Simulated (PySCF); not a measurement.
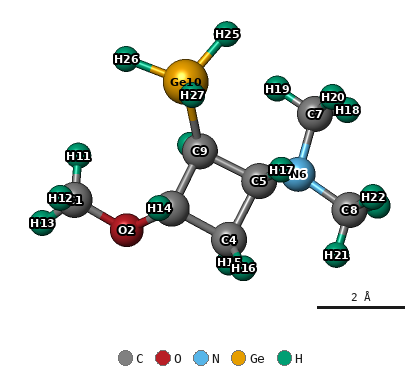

Fig. 1: The structure (ball-and-stick view, seen at a tilt; atoms are numbered from 1 in the order of the input). Sticks mark near contacts. Bond lengths as drawn: C–C 1.53 to 1.56 Å, C–Ge 1.96 Å, C–H 1.09 to 1.11 Å, C–N 1.46 to 1.47 Å, C–O 1.40 to 1.41 Å and Ge–H 1.49 Å.

# NMR shielding calculation of C₇H₁₇GeNO

- system: C₇H₁₇GeNO, SMILES CO[C@H]1C[C@@H](N(C)C)[C@@H]1[GeH3]
- method: GIAO HSE06/6-31G* NMR shielding, non-relativistic, gas phase (PySCF 2.14.0)

The geometry comes from this level: GFN1-xTB. Figures and captions count atoms from 1; the log counts them from 0 in places.

Input:
```
{"job": {"xc": "HSE06", "basis": "6-31G*", "grid": 1, "kind": "nmr", "pop": false}, "charge": 0, "multiplicity": 1}
C      3.285049    -0.103284    -1.450631
O      2.322341     0.868679    -1.125497
C      1.535453     0.560284    -0.010709
C      0.432757     1.587807     0.257523
C     -0.569797     0.438580     0.430670
N     -1.826176     0.592847    -0.292825
C     -2.570952    -0.664411    -0.266149
C     -2.621543     1.654686     0.332851
C      0.450674    -0.538259    -0.199666
Ge     0.730450    -2.268061     0.682253
H      2.813278    -1.047149    -1.773969
H      3.943004    -0.313690    -0.593131
H      3.882612     0.292449    -2.272451
H      2.175709     0.388886     0.878397
H      0.227459     2.179586    -0.635142
H      0.581945     2.239285     1.119315
H     -0.763519     0.223194     1.501483
H     -3.548019    -0.509560    -0.720512
H     -2.028492    -1.414362    -0.849068
H     -2.703059    -1.031317     0.764608
H     -2.055349     2.584932     0.303375
H     -2.866028     1.411510     1.376045
H     -3.543463     1.783343    -0.233533
H      0.241885    -0.647703    -1.271542
H     -0.508643    -3.095618     0.754131
H      1.778127    -3.087545     0.005808
H      1.184401    -2.058685     2.090089
```

The first line tells a small driver script what to run in PySCF; the rest is the geometry in Å.

Run as:
```bash
OMP_NUM_THREADS=1 python <driver script> task.json out
```

What the program printed:
```
final grid: 96000 points
cycle   1  E = -2482.7774653516  dE =  4.988e-01  |g| = 7.265e-01  |ddm| = 4.628e+00
cycle   2  E = -2482.6835251939  dE =  9.394e-02  |g| = 1.002e+00  |ddm| = 1.759e+00
cycle   3  E = -2482.8770986217  dE = -1.936e-01  |g| = 1.203e-01  |ddm| = 1.185e+00
cycle   4  E = -2482.8795805881  dE = -2.482e-03  |g| = 4.070e-02  |ddm| = 1.254e-01
cycle   5  E = -2482.8798766337  dE = -2.960e-04  |g| = 9.741e-03  |ddm| = 4.071e-02
cycle   6  E = -2482.8798960738  dE = -1.944e-05  |g| = 4.040e-03  |ddm| = 1.488e-02
cycle   7  E = -2482.8799001362  dE = -4.062e-06  |g| = 4.307e-04  |ddm| = 4.587e-03
cycle   8  E = -2482.8799001834  dE = -4.722e-08  |g| = 1.074e-04  |ddm| = 6.962e-04
cycle   9  E = -2482.8799001860  dE = -2.623e-09  |g| = 4.173e-05  |ddm| = 1.580e-04
cycle  10  E = -2482.8799001864  dE = -3.956e-10  |g| = 1.153e-05  |ddm| = 5.410e-05
converged SCF energy = -2482.8799001864

GIAO shielding tensors (ppm)
atom      isotropic    diamagn.    paramagn.     s11        s22        s33       span
  0 C      140.975     244.521    -103.546    111.956    122.055    188.913     76.957
  1 O      286.178     389.930    -103.752    258.460    273.158    326.916     68.455
  2 C      124.109     247.115    -123.005     99.290    106.970    166.068     66.778
  3 C      159.033     253.701     -94.668    143.444    153.830    179.824     36.380
  4 C      136.964     245.696    -108.732    118.451    123.458    168.983     50.532
  5 N      211.498     313.434    -101.936    190.117    197.767    246.610     56.493
  6 C      151.843     249.242     -97.399    127.081    141.300    187.147     60.066
  7 C      152.638     247.897     -95.260    126.186    139.875    191.852     65.666
  8 C      163.849     247.961     -84.112    150.687    160.187    180.673     29.986
  9 Ge    1698.742    2760.706   -1061.964   1622.784   1651.557   1821.885    199.101
 10 H       28.738      29.581      -0.843     24.338     28.311     33.564      9.226
 11 H       29.339      28.686       0.654     26.092     26.859     35.067      8.974
 12 H       28.739      28.620       0.119     24.535     26.466     35.215     10.680
 13 H       28.492      32.302      -3.810     25.464     29.479     30.533      5.069
 14 H       30.132      32.788      -2.657     26.063     30.531     33.801      7.738
 15 H       29.792      31.971      -2.179     25.654     28.282     35.439      9.785
 16 H       30.267      33.393      -3.126     27.596     31.256     31.947      4.351
 17 H       30.185      31.529      -1.344     25.840     27.915     36.801     10.961
 18 H       29.649      31.793      -2.143     24.886     30.090     33.972      9.086
 19 H       30.903      31.360      -0.457     26.868     30.041     35.799      8.931
 20 H       29.968      30.315      -0.347     24.897     29.195     35.811     10.914
 21 H       30.994      30.221       0.773     27.712     28.413     36.857      9.144
 22 H       30.218      30.585      -0.368     25.959     27.464     37.230     11.272
 23 H       30.344      32.831      -2.487     28.743     30.111     32.177      3.433
 24 H       28.731      30.698      -1.967     21.177     24.915     40.100     18.923
 25 H       28.718      30.194      -1.476     21.448     23.916     40.790     19.342
 26 H       28.952      31.287      -2.335     22.456     24.244     40.155     17.698
```

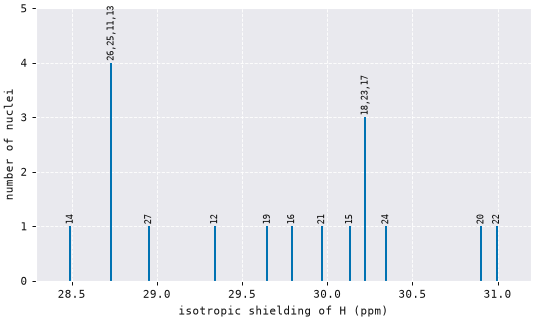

Fig. 2: Isotropic shieldings of the hydrogen nuclei in this fixed geometry, labelled by atom number; shielding grows to the right, so chemical shift grows to the left. The least shielded is H14 (28.5 ppm), the most shielded H22 (31.0 ppm).

Results in brief:

| quantity | value |
| --- | --- |
| outcome | converged |
| total energy | −2482.879900 hartree |
| HOMO | −5.75 eV |
| LUMO | 0.91 eV |
| dipole moment | 0.69 D |
| isotropic shielding, C | 124.1 to 163.8 ppm |
| isotropic shielding, O | 286.2 ppm |
| isotropic shielding, N | 211.5 ppm |
| isotropic shielding, Ge | 1698.7 ppm |
| isotropic shielding, H | 28.5 to 31.0 ppm |
| hardware | 1 CPU thread, shared host |
| wall time | 80 s |
| peak memory | 1.3 GiB |

Notes:

Spin–orbit coupling is left out, which matters for the heavy atoms.

Hardware: one thread of Arm Neoverse V1. The machine was shared with other jobs.
